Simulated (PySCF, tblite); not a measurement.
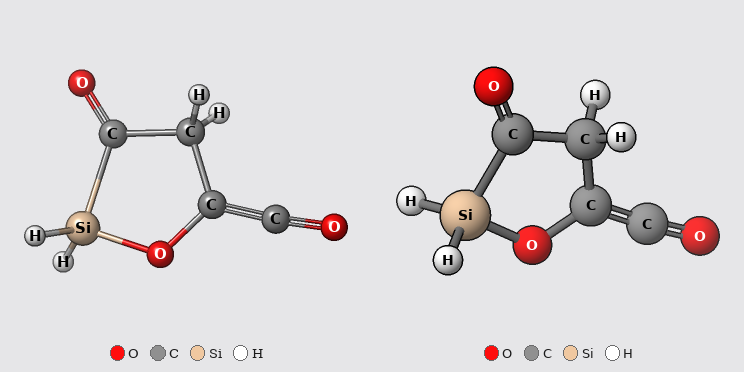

Two views of one molecule.

The computed structure is the end point of a GFN2-xTB optimisation. A GFN2-xTB frequency run at this geometry shows a minimum.

What does the picture show?

The molecule is C₄H₄O₃Si. Its SMILES string is `O=C=C1CC(=O)[SiH2]O1`. Independent rings (smallest set): 1 of 5 members. Among its groups: Si–H bond, Si–O bond. The point group is Cs. Coordination, clear cases only: 1 C linear; 2 C trigonal planar; 1 C tetrahedral; 1 O bent.

More results for the same structure follow; atom numbers are the same in all pictures, views and colours differ.

**Geometry**

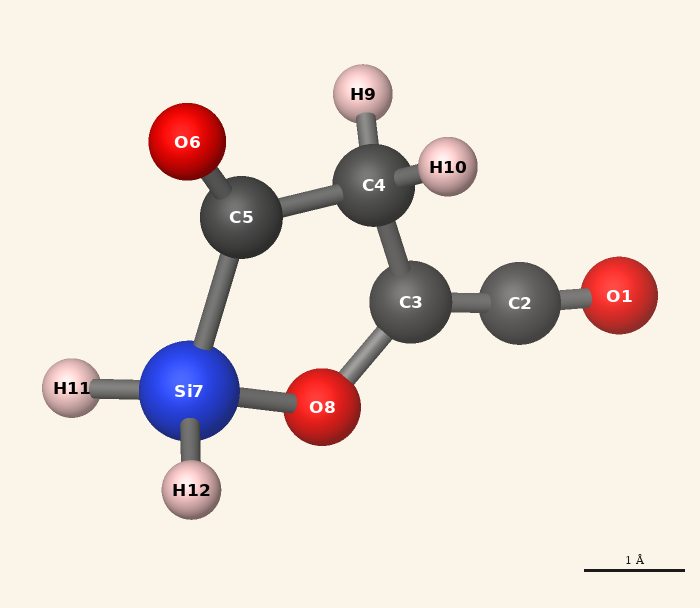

The atoms are numbered. A GFN2-xTB frequency run at this geometry shows a minimum.

Give these bond angles: O1–C2–C3, C2–C3–C4, C2–C3–O8, C4–C3–O8, C3–C4–C5, C3–C4–H9, C5–C4–H9, C4–C5–O6, C4–C5–Si7, O6–C5–Si7, C5–Si7–O8, C5–Si7–H11, O8–Si7–H11, C3–O8–Si7.

| angle | degrees |
| --- | --- |
| O1–C2–C3 | 175.1 |
| C2–C3–C4 | 121.8 |
| C2–C3–O8 | 122.4 |
| C4–C3–O8 | 115.9 |
| C3–C4–C5 | 107.7 |
| C3–C4–H9 | 112.0 |
| C5–C4–H9 | 108.8 |
| C4–C5–O6 | 122.4 |
| C4–C5–Si7 | 107.0 |
| O6–C5–Si7 | 130.6 |
| C5–Si7–O8 | 92.7 |
| C5–Si7–H11 | 112.7 |
| O8–Si7–H11 | 109.6 |
| C3–O8–Si7 | 116.8 |

**Bond orders**

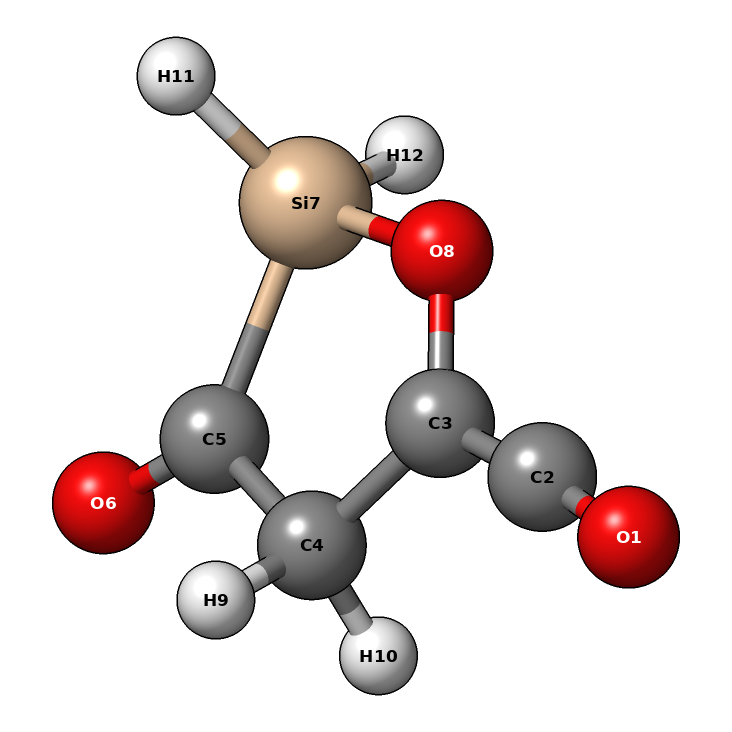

Every bond is drawn as one stick. A GFN2-xTB frequency run at this geometry shows a minimum. Level of theory: PBE0/pcSseg-1 (PySCF 2.14.0).

Which bond has the lowest Mayer bond order?

C5–Si7, 0.82, at 1.925 Å.

List the Mayer bond orders of O1–C2, C2–C3, C3–C4, C3–O8, C4–C5, C4–H9, C5–O6, C5–Si7, Si7–O8, Si7–H11 (one bond of each equivalent set).

```tsv
bond	Mayer order	length (Å)
O1–C2	2.13	1.169
C2–C3	1.73	1.301
C3–C4	0.97	1.511
C3–O8	0.90	1.385
C4–C5	0.93	1.526
C4–H9	0.92	1.093
C5–O6	1.99	1.203
C5–Si7	0.82	1.925
Si7–O8	0.97	1.638
Si7–H11	0.92	1.455
```

**Excitation**

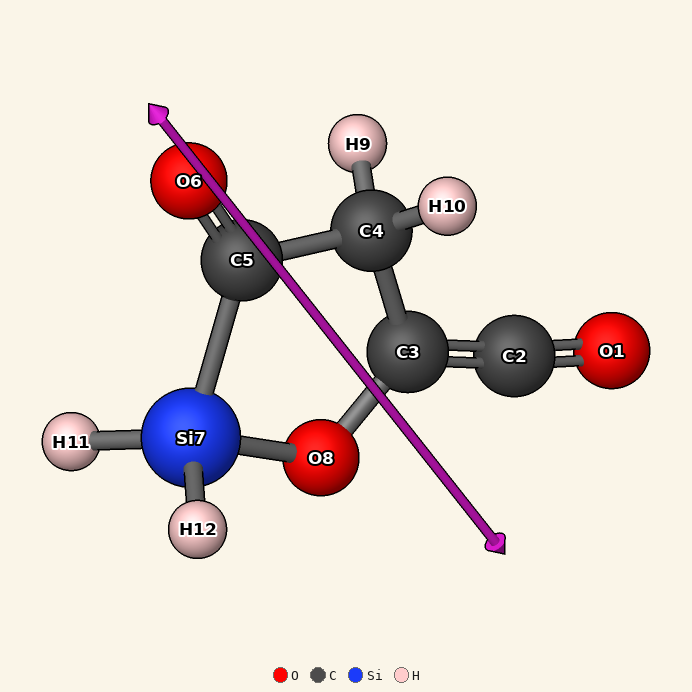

The double arrow shows the direction of the transition dipole to excited singlet state 5 (its length means nothing). A GFN2-xTB frequency run at this geometry shows a minimum. Method: TDDFT CAM-B3LYP/def2-SVPD, vertical, gas phase, core orbitals frozen in the response (PySCF 2.14.0).

How is the transition polarised?

Nearly parallel to the C5–O6 bond.

Where does the transition lie, and how strong is it?

5.45 eV (227 nm), oscillator strength 0.026, mainly HOMO−1 → LUMO+1 (weight 0.91); transition dipole 1.12 D.

**Ring current**

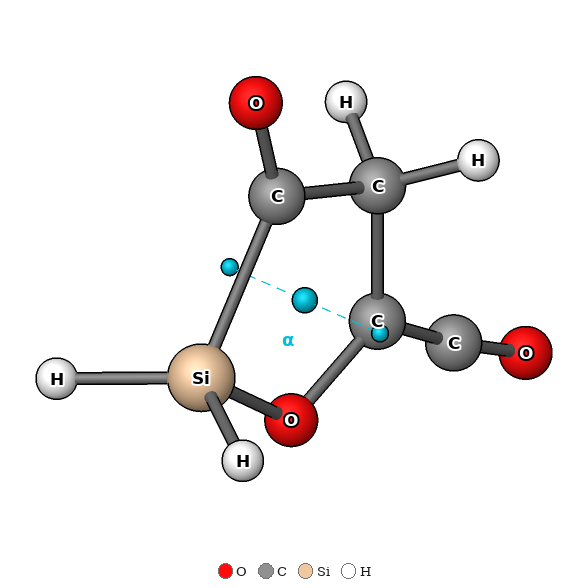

The small points mark where nucleus-independent chemical shifts (NICS) were computed: at the centre of each lettered ring and 1 Å above and below it. A GFN2-xTB frequency run at this geometry shows a minimum. Method: GIAO PBE0/pcSseg-1 NMR shielding, non-relativistic, gas phase (PySCF 2.14.0).

Give NICS(0), NICS(1) and the out-of-plane component NICS(1)zz for each ring (means of the two sides).

| ring | members | NICS(0) | NICS(1) | NICS(1)zz |
| --- | --- | --- | --- | --- |
| α | C3OSi | 1.7 | −0.1 | −2.7 |

Values in ppm.

What do the values say about the ring currents?

Ring α: weak, as in a non-aromatic ring. NICS is one index among several.

The geometry is semi-empirical. Around Si such bond lengths and angles can be off by a tenth of an ångström or more and by several degrees, and values that hang on the shape move with them.

Wall time of the runs with 12 atoms in the input: PBE0/pcSseg-1 NMR shielding in PySCF, 68 s; TDDFT CAM-B3LYP/def2-SVPD in PySCF, 1.7 min. They ran on one thread of Intel Xeon at 2.5 GHz. The hosts were shared with other jobs, which can slow a run.
